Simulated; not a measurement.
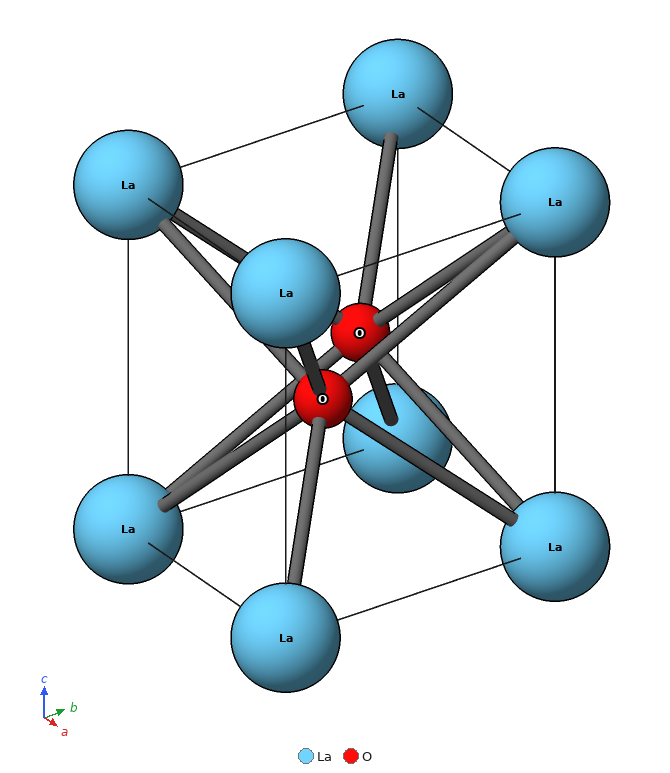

Crystal structure, ball-and-stick style, seen slightly off an axis. Lines trace the edges of the conventional unit cell. Cell: a = 3.83 Å, b = 3.83 Å, c = 3.18 Å, α = 90.00°, β = 90.00°, γ = 120.00°.

The cell started as a random cell made by a generator, so it need not be a real form of the compound. Earlier steps of the study may have refined or changed the cell and positions. A calculation with the program used it as input.

**Caption:**

The material is LaO2. The lattice is primitive hexagonal and the space group P6/mmm (No. 191). It belongs to the family called AlB₂ type. Content of the cell: 1 La, 2 O (Z = 1). Each La atom is coordinated by twelve O at about 2.7 Å. The O atoms are each bonded to six La in a distorted trigonal prismatic arrangement at about 2.7 Å. The bonds build a three-dimensional framework.

Electronic-structure method: DFT PBE, scalar-relativistic, plane waves, PAW. Parameters: an energy cutoff of 420 eV, a 12×12×14 k-point grid, Gaussian smearing of 0.1 eV, no spin polarisation.

**Predict the gap.**

A metal: bands cross the Fermi level.

**How are the electrons shared out in a Bader analysis?**

La +1.99 e; O -0.99 e.

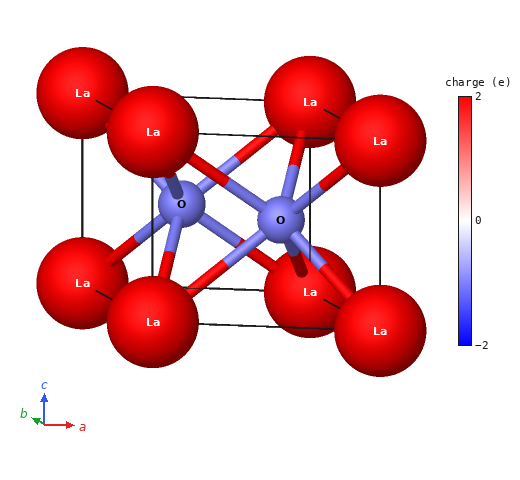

The atoms coloured by those charges. The run's cell of 3 atoms is drawn.

**Is this the optimised geometry for these settings?**

Yes. All forces vanish to within 0.01 eV/Å. The pressure is 0.0 GPa, close to zero.

Run time: the PBE single point behind this (3 atoms in its input) took 14 s (wall time) on one thread of Intel Xeon 6975P-C (Granite Rapids), with a peak memory of 0.42 GiB. Launch command: `dft run input.yaml --threads 1 --pin off --max-ram 2560MiB --backend cpu --events-out ev --progress --plain --runs-dir out`. The host was shared, so the time is rough. The program was a development build.
